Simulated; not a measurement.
# States layer by layer in honeycomb ZnO under 2H-WS₂

The density of states of honeycomb ZnO under 2H-WS₂, projected onto the atoms of each layer (PBE-D3(BJ), 18 × 18 k-points in the plane). Symbols along the top name the layers, the dashed line is the valence edge. The brightest or darkest 1 % of values share one colour.

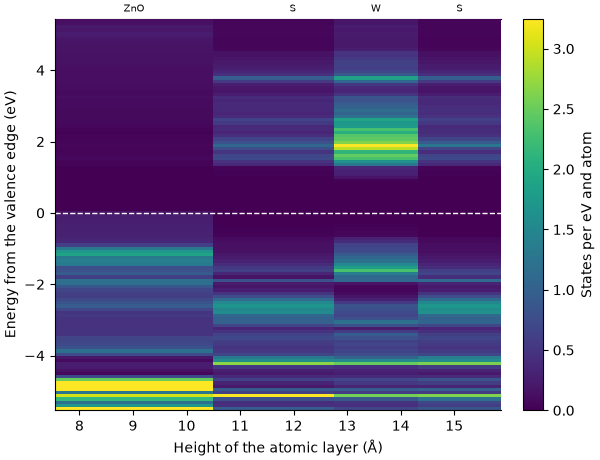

On this mesh of k-points the gap is 0.88 eV, and no layer has states in it. In the top 1 eV of the valence band the ZnO layer at 9.0 Å has the most states per atom (0.39 per eV), in the lowest 1 eV of the conduction band the W layer at 13.5 Å (1.26). Spin–orbit coupling is left out. Both sheets share one cell in the plane, so at least one of them is strained.

Values given without a source come from calculations.

The run (SCF, bands and DOS, PBE-D3(BJ), ZnWS2O, 5 atoms, k-mesh 18×18×1, cutoff 420 eV) took 40 s on 2 threads of Arm Neoverse N1, shared host.
